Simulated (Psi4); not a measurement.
# AlHCl2O: single-point calculation

- system: AlHCl2O, SMILES [OH][Al]([Cl])[Cl]
- method: r2SCAN/def2-TZVPP, RKS, dispersion D4 (Psi4 1.11)

The geometry was optimised with PBE0/def2-TZVP.

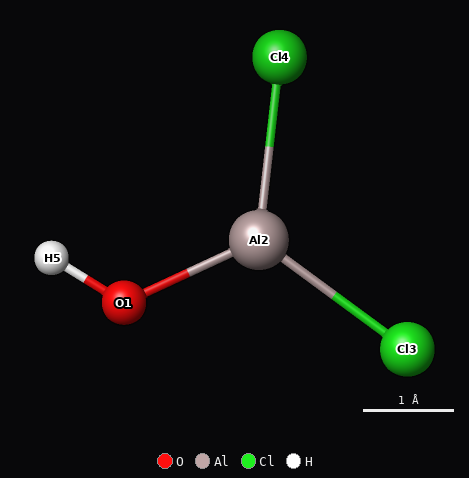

**Figure 1.** The structure (ball-and-stick view, seen on its broad side; atoms are numbered from 1 in the order of the input). Sticks mark near contacts. Bond lengths as drawn: Al–Cl 2.07 to 2.08 Å, Al–O 1.68 Å and H–O 0.96 Å.

### Input file (input.inp)
```
memory 3300 MB

molecule system {
  O      0.327197     1.200886     0.145765
  Al     0.022651    -0.440837    -0.013679
  Cl     1.066708    -1.761349     1.191827
  Cl    -1.365475    -1.169048    -1.380108
  H     -0.113578     1.868703    -0.377852
  symmetry c1
}

set basis def2-TZVPP
set scf_type df
set dft_radial_points 99
set dft_spherical_points 590

e, wfn = energy('r2scan-d4', return_wfn=True)
```

Machine: 2 threads of Intel Xeon (Granite Rapids), 64 GiB of memory available, shared host.

Launch command:
```bash
psi4 input.inp input.out -n 2
```

### The program's output
```
Psi4 1.11 release

   => Loading Basis Set <=

    Name: DEF2-TZVPP
    Role: ORBITAL
    Keyword: BASIS

   => R2SCAN-D4(BJ,EEQ)ATM: Empirical Dispersion <=

        a1 =       0.515592
        a2 =       5.773429
       alp =      16.000000
        s6 =       1.000000
        s8 =       0.601875
        s9 =       1.000000
        ga =       3.000000
        gc =       2.000000
        wf =       6.000000

         ---------------------------------------------------------
                                   SCF
                              RKS Reference
                        2 Threads,   3147 MiB Core
         ---------------------------------------------------------

  ==> Geometry <==

    Molecular point group: c1
    Full point group: C1

    Geometry (in Angstrom), charge = 0, multiplicity = 1:

       Center              X                  Y                   Z               Mass
    ------------   -----------------  -----------------  -----------------  -----------------
         O            0.368605680800     2.019654106835     0.189675409881    15.994914619570
         AL           0.064059680800     0.377931106835     0.030231409881    26.981538530000
         CL           1.108116680800    -0.942580893165     1.235737409881    34.968852682000
         CL          -1.324066319200    -0.350279893165    -1.336197590119    34.968852682000
         H           -0.072169319200     2.687471106835    -0.333941590119     1.007825032230

  Running in c1 symmetry.

  Rotational constants: A =      0.15464  B =      0.07466  C =      0.05035 [cm^-1]
  Rotational constants: A =   4636.05848  B =   2238.12805  C =   1509.42850 [MHz]
  Nuclear repulsion =  244.494097264192277

  Charge       = 0
  Multiplicity = 1
  Electrons    = 56
  Nalpha       = 28
  Nbeta        = 28

  ==> Algorithm <==

  SCF Algorithm Type is DF.
  DIIS enabled.
  MOM disabled.
  Fractional occupation disabled.
  Guess Type is SAD.
  Energy threshold   = 1.00e-06
  Density threshold  = 1.00e-06
  Integral threshold = 1.00e-12

  ==> Primary Basis <==

  Basis Set: DEF2-TZVPP
    Blend: DEF2-TZVPP
    Number of shells: 59
    Number of basis functions: 171
    Number of Cartesian functions: 195
    Spherical Harmonics?: true
    Max angular momentum: 3

  ==> DFT Potential <==

   => LibXC <=

    Version 7.1.2

   => Composite Functional: R2SCAN-D4BJEEQATM <=

    r2SCAN Meta-GGA XC Functional  (0.1021/acs.jpclett.0c02405)

    Deriv               =              1
    GGA                 =           TRUE
    Meta                =           TRUE

    Exchange Hybrid     =          FALSE
    MP2 Hybrid          =          FALSE

   => Exchange Functionals <=

    1.0000   XC_MGGA_X_R2SCAN

   => Correlation Functionals <=

    1.0000   XC_MGGA_C_R2SCAN

   => LibXC Density Thresholds  <==

    XC_MGGA_C_R2SCAN:  1.00E-15
    XC_MGGA_X_R2SCAN:  1.00E-11

   => Molecular Quadrature <=

    Radial Scheme          =       TREUTLER
    Pruning Scheme         =           NONE
    Nuclear Scheme         =       TREUTLER

    Blocking Scheme        =         OCTREE
    BS radius alpha        =              1
    Pruning alpha          =              1
    Radial Points          =             99
    Spherical Points       =            590
    Total Points           =         277219
    Total Blocks           =           2101
    Max Points             =            256
    Max Functions          =            153
    Weights Tolerance      =       1.00E-15

   => Loading Basis Set <=

    Name: (DEF2-TZVPP AUX)
    Role: JKFIT
    Keyword: DF_BASIS_SCF

  ==> Integral Setup <==

  DFHelper Memory: AOs need 0.103 GiB; user supplied 0.123 GiB.
  SCF_SUBTYPE=INCORE selected. In-core MEM_DF algorithm will be used.
  Using in-core AOs.

  ==> MemDFJK: Density-Fitted J/K Matrices <==

    J tasked:                   Yes
    K tasked:                    No
    wK tasked:                   No
    Memory [MiB]:               126
    Algorithm:                 Core
    Schwarz Cutoff:           1E-12
    Mask sparsity (%):       9.0011
    Fitting Condition:        1E-10

   => Auxiliary Basis Set <=

  Basis Set: (DEF2-TZVPP AUX)
    Blend: DEF2-UNIVERSAL-JKFIT
    Number of shells: 145
    Number of basis functions: 479
    Number of Cartesian functions: 578
    Spherical Harmonics?: true
    Max angular momentum: 4

  Cached 100.0% of DFT collocation blocks in 2.182 [GiB].

  Minimum eigenvalue in the overlap matrix is 1.8529942880E-03.
  Reciprocal condition number of the overlap matrix is 3.3917451344E-04.
    Using symmetric orthogonalization.

  ==> Pre-Iterations <==

  SCF Guess: Superposition of Atomic Densities via on-the-fly atomic UHF (no occupation information).

   -------------------------
    Irrep   Nso     Nmo
   -------------------------
     A        171     171
   -------------------------
    Total     171     171
   -------------------------

  ==> Iterations <==

                           Total Energy        Delta E     RMS |[F,P]|

   @DF-RKS iter SAD: -1238.35284164492100   -1.23835e+03   0.00000e+00
   @DF-RKS iter   1: -1238.50704527287508   -1.54204e-01   5.60465e-03 ADIIS/DIIS
   @DF-RKS iter   2: -1237.14212767868912    1.36492e+00   1.09833e-02 ADIIS/DIIS
   @DF-RKS iter   3: -1238.76798389236137   -1.62586e+00   1.88029e-03 ADIIS/DIIS
   @DF-RKS iter   4: -1238.81079574206774   -4.28118e-02   5.05712e-04 ADIIS/DIIS
   @DF-RKS iter   5: -1238.81328049790568   -2.48476e-03   1.09925e-04 ADIIS/DIIS
   @DF-RKS iter   6: -1238.81337029947349   -8.98016e-05   4.47425e-05 DIIS
   @DF-RKS iter   7: -1238.81339322770714   -2.29282e-05   1.61292e-05 DIIS
   @DF-RKS iter   8: -1238.81339659467494   -3.36697e-06   2.67379e-06 DIIS
   @DF-RKS iter   9: -1238.81339667148109   -7.68061e-08   1.27606e-06 DIIS
   @DF-RKS iter  10: -1238.81339669320414   -2.17231e-08   1.50619e-07 DIIS
  Energy and wave function converged.

  ==> Post-Iterations <==

   Electrons on quadrature grid:
      Ntotal   =   56.0000017807 ; deviation = 1.781e-06

    Orbital Energies [Eh]
    ---------------------

    Doubly Occupied:

       1A   -101.187962     2A   -101.186117     3A    -55.809638
       4A    -18.962398     5A     -9.366138     6A     -9.364322
       7A     -7.106264     8A     -7.104541     9A     -7.103281
      10A     -7.102582    11A     -7.101450    12A     -7.100679
      13A     -4.118907    14A     -2.660661    15A     -2.655019
      16A     -2.652782    17A     -0.963214    18A     -0.790197
      19A     -0.780038    20A     -0.493901    21A     -0.406118
      22A     -0.367657    23A     -0.335468    24A     -0.335297
      25A     -0.318469    26A     -0.315026    27A     -0.310273
      28A     -0.302358

    Virtual:

      29A     -0.049585    30A     -0.030066    31A      0.036894
      32A      0.078535    33A      0.094417    34A      0.109249
      35A      0.148860    36A      0.158783    37A      0.160348
      38A      0.173744    39A      0.195980    40A      0.199344
      41A      0.231353    42A      0.305830    43A      0.335717
      44A      0.339941    45A      0.350600    46A      0.365245
      47A      0.371525    48A      0.393482    49A      0.411812
      50A      0.421184    51A      0.429578    52A      0.460717
      53A      0.503223    54A      0.515755    55A      0.517291
      56A      0.538721    57A      0.549560    58A      0.565599
      59A      0.570198    60A      0.609617    61A      0.657167
      62A      0.696287    63A      0.702826    64A      0.716801
      65A      0.727776    66A      0.772844    67A      0.813708
      68A      0.830202    69A      0.856791    70A      0.878189
      71A      0.925585    72A      0.977597    73A      0.983557
      74A      1.004435    75A      1.039799    76A      1.074874
      77A      1.103519    78A      1.181999    79A      1.265995
      80A      1.340342    81A      1.718584    82A      1.764761
      83A      1.764891    84A      1.781672    85A      1.783044
      86A      1.825049    87A      1.846511    88A      1.860202
      89A      1.877002    90A      1.894060    91A      1.905728
      92A      1.919841    93A      1.936872    94A      1.943531
      95A      1.992950    96A      2.023952    97A      2.058979
      98A      2.089772    99A      2.089894   100A      2.099366
     101A      2.106379   102A      2.115463   103A      2.149446
     104A      2.197107   105A      2.221385   106A      2.227816
     107A      2.261268   108A      2.282345   109A      2.288387
     110A      2.289860   111A      2.305020   112A      2.388572
     113A      2.421198   114A      2.425706   115A      2.474136
     116A      2.578719   117A      2.669027   118A      2.696297
     119A      2.818725   120A      2.909640   121A      3.128734
     122A      3.185965   123A      3.207975   124A      3.246077
     125A      3.260307   126A      3.400632   127A      3.440297
     128A      3.465995   129A      3.753997   130A      3.757207
     131A      3.834624   132A      4.006542   133A      4.185586
     134A      4.362861   135A      4.378979   136A      5.079182
     137A      5.231814   138A      5.250151   139A      5.523085
     140A      5.545589   141A      6.479335   142A      6.607293
     143A      6.618369   144A      6.734138   145A      6.808367
     146A      6.871843   147A      7.362153   148A      7.546649
     149A      8.036825   150A      8.043480   151A      8.053987
     152A      8.061986   153A      8.116728   154A      8.144625
     155A      8.156856   156A      8.170673   157A      8.207293
     158A      8.211918   159A      8.258983   160A      9.162809
     161A      9.472034   162A      9.695504   163A     10.759248
     164A     10.769616   165A     10.772292   166A     10.857730
     167A     11.120426   168A     11.199408   169A     24.812461
     170A     25.044044   171A     43.679524

    Final Occupation by Irrep:
              A
    DOCC [    28 ]
    NA   [    28 ]
    NB   [    28 ]

  @DF-RKS Final Energy: -1238.81339669320414

   => Energetics <=

    Nuclear Repulsion Energy =            244.4940972641922770
    One-Electron Energy =               -2200.5110558767883049
    Two-Electron Energy =                 801.4043367284862143
    DFT Exchange-Correlation Energy =     -84.1997284082698343
    Empirical Dispersion Energy =          -0.0010464008247267
    VV10 Nonlocal Energy =                  0.0000000000000000
    Total Energy =                      -1238.8133966932041403

Computation Completed

Properties will be evaluated at   0.000000,   0.000000,   0.000000 [a0]

Properties computed using the SCF density matrix

 Multipole Moments:

 ------------------------------------------------------------------------------------
     Multipole            Electronic (a.u.)      Nuclear  (a.u.)        Total (a.u.)
 ------------------------------------------------------------------------------------

 L = 1.  Multiply by 2.5417464519 to convert [e a0] to [Debye]
 Dipole X            :         -0.2992746            0.0723919           -0.2268827
 Dipole Y            :         -2.8195201            3.3621534            0.5426334
 Dipole Z            :         -0.0407958           -0.2482213           -0.2890170
 Magnitude           :                                                    0.6553301

 ------------------------------------------------------------------------------------

	total time  =         10 seconds =       0.17 minutes

    Psi4 run time: 0:00:10.46
```

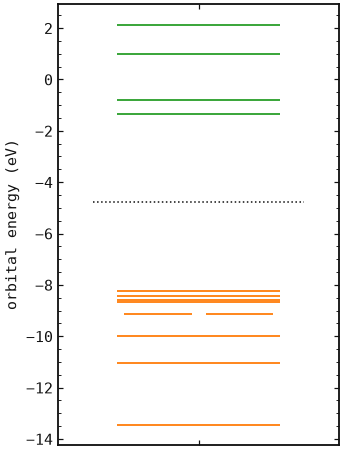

**Figure 2.** Orbital energies near the frontier; the dotted line parts filled from empty levels, and levels within 0.02 eV of each other stand side by side. Highest filled −8.23 eV, lowest empty −1.35 eV, 6.88 eV apart.

### Results in brief

- outcome: converged
- total energy: −1238.813397 hartree
- dispersion energy: −0.001046 hartree
- basis functions: 171
- HOMO: −8.23 eV
- LUMO: −1.35 eV
- dipole moment: 1.67 D
- wall time: 12 s (CPU time 36 s)
- peak memory: 2.6 GiB
